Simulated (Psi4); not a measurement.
**C3H2O+ (SMILES O=C1[CH][CH+]1) at UBHLYP/6-311+G(d,p)**

Aim: the energy change on altering one bond length of C3H2O+ at UBHLYP/6-311+G**, from 2 runs. 

Program for the calculation: Psi4 1.11.

1 further run of the same task is left out (set aside as unsound or not needed).

## Step 1: The system as given

C3H2O+ has 6 atoms, charge +1, and is taken as a doublet. SMILES: `O=C1[CH][CH+]1`. The coordinates come from a GFN2-xTB relaxation.

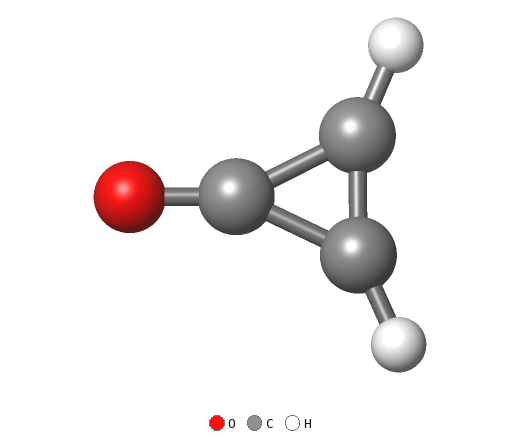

Viewed from a chosen angle; oxygen red, carbon grey, hydrogen white.

## Step 2: A single-point energy at UBHLYP/6-311+G(d,p)

input.inp

```
memory 1.6 GB

molecule {
  1 2
  O     -0.338490    -1.415120     1.349700
  C     -0.146290    -0.591130     0.563690
  C      0.723830     0.201520    -0.327270
  C     -0.555130     0.497920    -0.339020
  H      1.761050     0.280900    -0.607330
  H     -1.444970     1.025920    -0.639770
  symmetry c1
}

set {
  basis                6-311+G**
  reference            uks
  puream               true
  e_convergence        1e-09
  d_convergence        1e-08
  scf_type             pk
  dft_radial_points    99
  dft_spherical_points 590
  maxiter              200
}

energy_value, wavefunction = energy('bhhlyp', return_wfn=True)
oeprop(wavefunction, 'LOWDIN_CHARGES', 'QUADRUPOLE', 'WIBERG_LOWDIN_INDICES', title='BHHLYP')
print_variables()
```

The run is started by

```console
$ psi4 -n 1 input.inp input.out
```

input.out:

```text
[...]
  Running in c1 symmetry.
[...]
  Nuclear repulsion =   96.138104527935454
[...]
  Multiplicity = 2
[...]
  Nalpha       = 14
  Nbeta        = 13
[...]
    Number of basis functions: 100
[...]
   @UKS iter   1:  -190.16988370849543   -1.38017e-01   3.95877e-03 ADIIS/DIIS
[...]
   @UKS iter  15:  -190.23944873866049   -1.16529e-12   3.69653e-09 DIIS
[...]
   @S^2 Observed:                7.654895221E-01
[...]
    Orbital Energies [Eh]
    ---------------------
    Alpha Occupied:
       1A    -20.048317     2A    -10.998265     3A    -10.948814
       4A    -10.947400     5A     -1.567226     6A     -1.338972
       7A     -0.979373     8A     -0.937073     9A     -0.892771
      10A     -0.848708    11A     -0.819797    12A     -0.790338
      13A     -0.667760    14A     -0.627212
    Alpha Virtual:
      15A     -0.248347    16A     -0.198279    17A     -0.148559
      18A     -0.124746    19A     -0.117776    20A     -0.096835
      21A     -0.092177    22A     -0.069103    23A     -0.058333
      24A     -0.036116    25A     -0.030478    26A     -0.026475
[...]
  @UKS Final Energy:  -190.23944873866049
   => Energetics <=
    Nuclear Repulsion Energy =             96.1381045279354538
    One-Electron Energy =                -439.4642619807232791
    Two-Electron Energy =                 166.1393511422361939
    DFT Exchange-Correlation Energy =     -13.0526424281088609
    Empirical Dispersion Energy =           0.0000000000000000
    VV10 Nonlocal Energy =                  0.0000000000000000
    Total Energy =                       -190.2394487386604851
[...]
 Multipole Moments:
 ------------------------------------------------------------------------------------
     Multipole            Electronic (a.u.)      Nuclear  (a.u.)        Total (a.u.)
 ------------------------------------------------------------------------------------
 L = 1.  Multiply by 2.5417464519 to convert [e a0] to [Debye]
 Dipole X            :         -0.2008907            0.4626719            0.2617812
 Dipole Y            :         -0.8277319            1.9149945            1.0872626
 Dipole Z            :          0.7893787           -1.8273849           -1.0380062
 Magnitude           :                                                    1.5258199
 L = 2.  Multiply by 1.3450342976 to convert [e a0^2] to [Debye ang]
 Quadrupole XX       :        -48.8475999           39.4495111           -9.3980887
 Quadrupole XY       :         -7.3094025            6.5485722           -0.7608303
[...]
```

It took 38 s on 1 thread of Intel Xeon Platinum 8259CL at 2.50GHz (Skylake/Cascade Lake), shared host; peak memory 0.7 GiB.

## Step 3: The distorted shape: energy and forces at UBHLYP/6-311+G(d,p)

c3h2o.dat

```
memory 1.6 GB

molecule m {
  1 2
  O     -0.857062    -1.454807     1.489720
  C     -0.664862    -0.630817     0.703710
  C      0.205258     0.161833    -0.187250
  C     -1.073702     0.458233    -0.199000
  H      1.761050     0.280900    -0.607330
  H     -1.963542     0.986233    -0.499750
  symmetry c1
  no_reorient
  no_com
}

set basis 6-311+G**
set reference uks
set puream true
set e_convergence 1e-09
set d_convergence 1e-08
set scf_type pk
set dft_radial_points 99
set dft_spherical_points 590
set maxiter 200

E, wfn = gradient("bhhlyp", return_wfn=True)
oeprop(wfn, "MULLIKEN_CHARGES", "LOWDIN_CHARGES", "MAYER_INDICES")
```

The run is started by

```console
$ psi4 -n 1 c3h2o.dat c3h2o.out
```

c3h2o.out (excerpt; [...] marks lines left out):

```text
[...]
  Running in c1 symmetry.
[...]
  Nuclear repulsion =   94.507574042272438
[...]
  Multiplicity = 2
[...]
  Nalpha       = 14
  Nbeta        = 13
[...]
    Number of basis functions: 100
[...]
   @UKS iter   1:  -190.04608406903546   -1.63607e-01   4.62511e-03 ADIIS/DIIS
[...]
   @UKS iter  18:  -190.15895827905820   -3.41061e-12   6.43593e-09 DIIS
[...]
   @S^2 Observed:                7.784207519E-01
[...]
  @UKS Final Energy:  -190.15895827905820
   => Energetics <=
    Nuclear Repulsion Energy =             94.5075740422724380
    One-Electron Energy =                -436.6073130930375328
    Two-Electron Energy =                 164.9288815178132666
    DFT Exchange-Correlation Energy =     -12.9881007461063582
    Empirical Dispersion Energy =           0.0000000000000000
    VV10 Nonlocal Energy =                  0.0000000000000000
    Total Energy =                       -190.1589582790581971
[...]
 Multipole Moments:
 ------------------------------------------------------------------------------------
     Multipole            Electronic (a.u.)      Nuclear  (a.u.)        Total (a.u.)
 ------------------------------------------------------------------------------------
 L = 1.  Multiply by 2.5417464519 to convert [e a0] to [Debye]
 Dipole X            :         30.2652117          -30.7247245           -0.4595127
 Dipole Y            :         20.1318953          -19.7208587            0.4110366
 Dipole Z            :        -24.3094742           24.0286992           -0.2807751
 Magnitude           :                                                    0.6774494
[...]
  -Total Gradient:
     Atom            X                  Y                   Z
    ------   -----------------  -----------------  -----------------
       1        0.005000274894     0.012475949412    -0.012175316294
       2       -0.014218188495    -0.030252226220     0.029938664802
       3       -0.059768812642     0.000800840317     0.011352777892
       4       -0.023778535870     0.011157991596    -0.005150664086
       5        0.092298722243     0.005727059795    -0.023725998849
       6        0.000466943327     0.000090199013    -0.000239386233
[...]
  Mulliken Charges: (a.u.)
   Center  Symbol    Alpha    Beta     Spin     Total
       1     O     4.30807  3.69965  0.60842 -0.00772
       2     C     2.90305  2.98302 -0.07997  0.11394
       3     C     2.93667  2.86683  0.06983  0.19650
[...]
```

It took 54 s on 1 thread of Intel Xeon Platinum 8259CL at 2.50GHz (Skylake/Cascade Lake), shared host; peak memory 0.69 GiB.

## Step 4: What came out

Level: UBHLYP/6-311+G**.

| quantity | value |
| --- | --- |
| first shape: total energy | -190.23945 Eh |
| first shape: HOMO energy (highest over α and β) | -17.07 eV |
| first shape: LUMO energy (lowest over α and β) | -10.19 eV |
| first shape: ⟨S²⟩ | 0.765 |
| distorted shape: total energy | -190.15896 Eh |
| distorted shape: HOMO energy (highest over α and β) | -16.42 eV |
| distorted shape: LUMO energy (lowest over α and β) | -10.11 eV |
| distorted shape: ⟨S²⟩ | 0.778 |
| distorted shape: largest force on an atom | 4.909 eV/Å |
| energy change with the C3–H5 bond stretched from 1.077 to 1.616 Å | 2.190 eV |

In words: With the C3–H5 bond stretched from 1.077 to 1.616 Å the energy rises by 2.19 eV (51 kcal/mol). The first shape isn't relaxed at this level, so the change isn't measured from a minimum. Mulliken charges (distorted shape) run from -0.01 on O1 to +0.40 on H5; in a basis this large or diffuse they mean little.
